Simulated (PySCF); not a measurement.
**Interaction-energy calculation of C2H4BrF**

C2H4BrF, computed with PBE0-D3(BJ)/def2-TZVPD interaction energy, counterpoise and uncorrected, gas phase (PySCF 2.14.0).

The geometry comes from this level: PBE0-D3(BJ)/def2-SVPD.

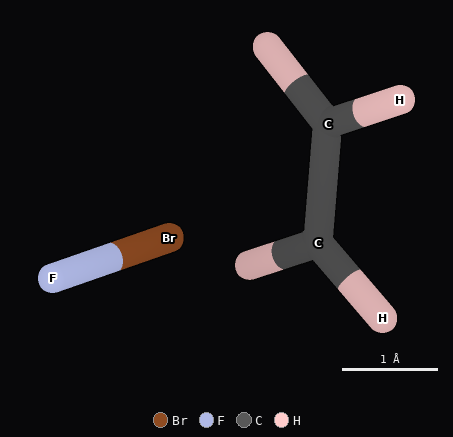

**Figure 1.** The structure as given in the input (stick view, seen at a tilt). Bond lengths as drawn: Br–F 1.85 Å, C–C 1.35 Å and C–H 1.09 Å.

**Key numbers**

| quantity | value |
| --- | --- |
| outcome | converged |
| total energy | −2752.119688 hartree |
| interaction energy, counterpoise-corrected | −14.41 kcal/mol |
| HOMO | −8.21 eV |
| LUMO | −2.00 eV |
| dipole moment | 4.67 D |
| hardware | 1 CPU thread, shared host |
| wall time | 22 s |
| peak memory | 0.61 GiB |

**Input**
```
{"job": {"kind": "inter", "xc": "PBE0", "basis": "def2-TZVPD", "disp": "d3bj"}, "charge": 0, "multiplicity": 1, "parts": [{"atoms": "0-1", "charge": 0, "multiplicity": 1}, {"atoms": "2-7", "charge": 0, "multiplicity": 1}]}
Br     1.409336    -0.560715    -0.037916
F     -0.420461    -0.338516    -0.170978
C      3.743008    -1.468445     0.398622
C      3.928676    -0.241521    -0.143455
H      3.693212    -1.610486     1.479456
H      3.710500    -2.363011    -0.225368
H      4.034853     0.644495     0.484553
H      4.051175    -0.110797    -1.219827
```

The first line tells a small driver script what to run in PySCF; the rest is the geometry in Å.

Launched with:
```bash
OMP_NUM_THREADS=1 python <driver script> task.json out
```

**Output**
```
part 1, own basis, geometry of the cluster
coarse grid: 12632 points
cycle   1  E = -2673.5348494789  dE = -9.846e-01  |g| = 5.703e-01  |ddm| = 1.361e+00
cycle   2  E = -2673.3554286392  dE =  1.794e-01  |g| = 1.154e+00  |ddm| = 8.280e-01
cycle   3  E = -2673.5797497868  dE = -2.243e-01  |g| = 1.444e-01  |ddm| = 5.929e-01
cycle   4  E = -2673.5827772541  dE = -3.027e-03  |g| = 2.464e-02  |ddm| = 7.823e-02
cycle   5  E = -2673.5828537049  dE = -7.645e-05  |g| = 3.313e-03  |ddm| = 1.231e-02
cycle   6  E = -2673.5828556336  dE = -1.929e-06  |g| = 7.912e-04  |ddm| = 2.429e-03
final grid: 24680 points
cycle   7  E = -2673.5828452157  dE =  2.871e-07  |g| = 1.536e-03  |ddm| = 1.336e-03
cycle   8  E = -2673.5828436399  dE =  1.576e-06  |g| = 3.382e-03  |ddm| = 2.445e-03
cycle   9  E = -2673.5828456799  dE = -2.040e-06  |g| = 1.650e-04  |ddm| = 1.589e-03
cycle  10  E = -2673.5828456864  dE = -6.485e-09  |g| = 8.652e-06  |ddm| = 1.195e-04
[... 41 cycles left out ...]
cycle   2  E = -2673.5832647545  dE = -3.165e-07  |g| = 6.967e-04  |ddm| = 3.506e-02
cycle   3  E = -2673.5832647689  dE = -1.438e-08  |g| = 3.929e-04  |ddm| = 8.371e-04
cycle   4  E = -2673.5832647861  dE = -1.721e-08  |g| = 2.259e-04  |ddm| = 4.841e-04
cycle   5  E = -2673.5832647946  dE = -8.459e-09  |g| = 1.125e-05  |ddm| = 2.069e-04
cycle   6  E = -2673.5832647946  dE = -3.320e-11  |g| = 1.565e-06  |ddm| = 1.861e-05
converged SCF energy = -2673.5832647946

part 2 in the basis of the cluster
final grid: 68584 points
cycle   1  E = -78.5111793770  dE = -1.122e-04  |g| = 8.991e-04  |ddm| = 3.610e-01
cycle   2  E = -78.5111798631  dE = -4.861e-07  |g| = 2.865e-04  |ddm| = 1.205e-02
cycle   3  E = -78.5111798742  dE = -1.103e-08  |g| = 2.296e-04  |ddm| = 9.383e-04
cycle   4  E = -78.5111798881  dE = -1.389e-08  |g| = 4.936e-06  |ddm| = 1.966e-04
cycle   5  E = -78.5111798881  dE = -7.233e-12  |g| = 2.348e-06  |ddm| = 9.472e-06
converged SCF energy = -78.5111798881

Interaction energy (kcal/mol)
  counterpoise      -14.405
  uncorrected       -14.740
  dispersion part    -1.400
  deformation         3.066
  binding           -11.339

Decomposition of the uncorrected value (kcal/mol)
  electrostatic     -33.255
  Pauli              55.781
  orbital           -35.866
  dispersion         -1.400

Charge of each part in the cluster: -0.125 0.125
```

Hardware: one thread of Arm Neoverse V1. The machine was shared with other jobs.
